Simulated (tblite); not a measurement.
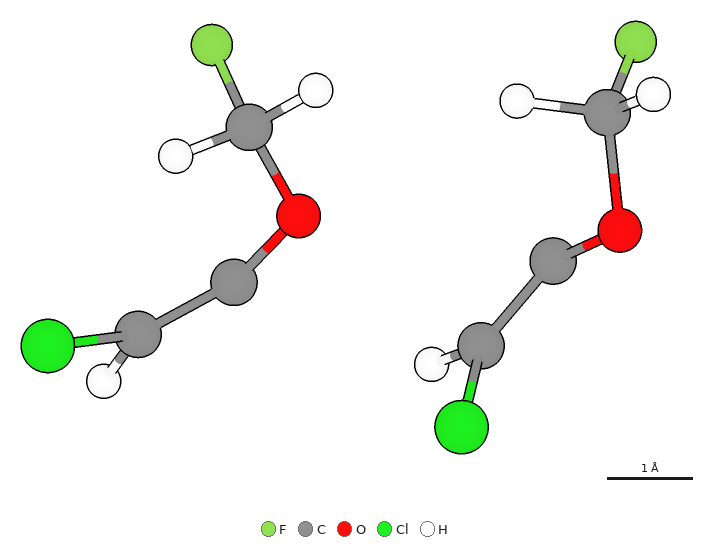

Two geometries of C$_{3}$H$_{3}$ClFO (multiplicity 2), drawn at one scale. One is the start of a relaxation, the other its converged end. A ball-and-stick model, seen from a free direction.

All numbers below come from tblite, GFN2-xTB geometry optimisation, gas phase. 

**Which of the two is the end point?**

The left one is the relaxed one. The Cl atom moves most after the best rigid fit: 1.19 Å. By element the largest moves are Cl 1.19 Å, F 0.85 Å, H 0.78 Å, O 0.54 Å, C 0.48 Å. Near-neighbour distances that change, for instance: C–O 1.377 → 1.309 Å, C–O 1.451 → 1.399 Å, C–Cl 1.766 → 1.814 Å, C–H 1.100 → 1.072 Å. Bond angles that change, for instance: O–C–C 123.8° → 143.7°, Cl–C–H 120.4° → 111.0°, C–C–H 118.7° → 126.2°. Groups turn about C–O by about 85°. Over 78 geometry steps the energy falls by 43.2 kJ/mol.

Time and hardware: the GFN2-xTB geometry optimisation behind this (9 atoms in its input) needed 1 s of wall time on one thread of AMD EPYC, with a peak memory of 0.18 GiB. The host was shared, so the time is rough.
